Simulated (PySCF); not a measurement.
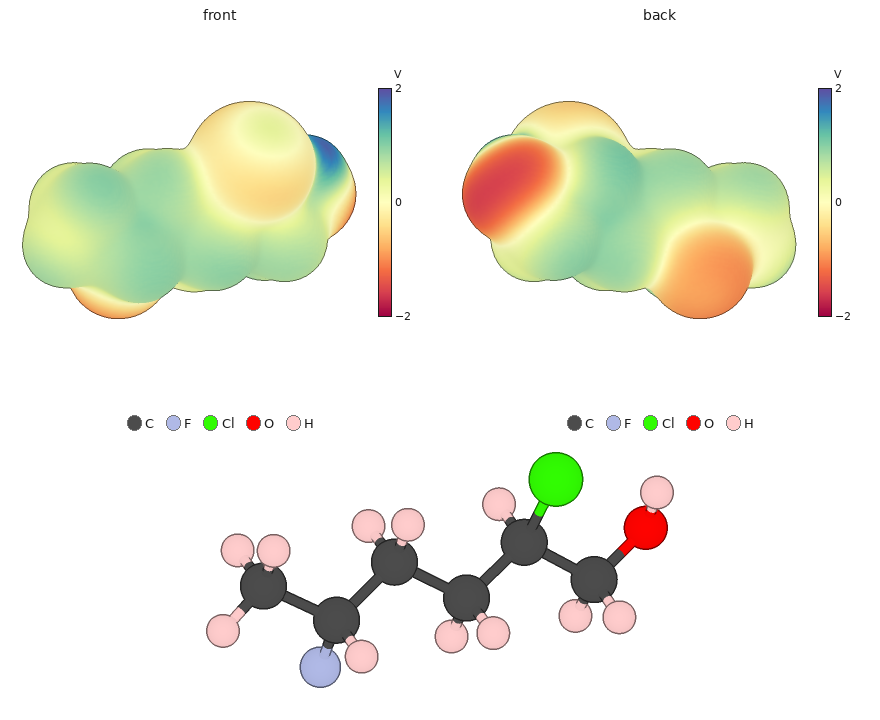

Figure 1: C₆H₁₂ClFO. The electrostatic potential painted on the density surface at 0.002 e/bohr³, seen from the front and from behind; red is negative and blue positive. The bare structure is drawn below in the same view.

Geometry: PBE0-D3(BJ)/def2-SVP.

Computed with PySCF, CAM-B3LYP/def2-SVPD, SCF density, gas phase.

```xyz
21

C    -3.3889    0.2210   -0.3949
C    -2.1076   -0.1546    0.3100
F    -2.1007   -1.5287    0.5112
C    -0.8557    0.2244   -0.4531
C     0.4174   -0.2017    0.2585
C     1.6912    0.0846   -0.5035
Cl    1.8851    1.8740   -0.7652
C     2.9451   -0.4109    0.1951
O     4.1055   -0.1703   -0.5319
H    -4.2588   -0.1159    0.1863
H    -3.4560    1.3114   -0.5223
H    -3.4321   -0.2494   -1.3890
H    -2.0796    0.3090    1.3142
H    -0.8488    1.3148   -0.6118
H    -0.9008   -0.2414   -1.4531
H     0.3753   -1.2895    0.4368
H     0.4766    0.2788    1.2504
H     1.6534   -0.3378   -1.5192
H     2.8517   -1.5031    0.3172
H     2.9788    0.0295    1.2131
H     4.1188    0.7764   -0.7264
```

> Where is the surface potential most negative and most positive?

The most negative region (about −1.5 V, or −35 kcal/mol for a unit charge) lies over O9, the most positive (about +1.7 V, or +39 kcal/mol for a unit charge) over H21. O9 is a likely acceptor of a hydrogen bond.

Timing: the TDDFT CAM-B3LYP/def2-SVPD run behind this (21 atoms in its input) needed 21 min on one thread of Arm Neoverse N1, with a peak memory of 1.4 GiB. The host was shared with other jobs, which can slow a run.
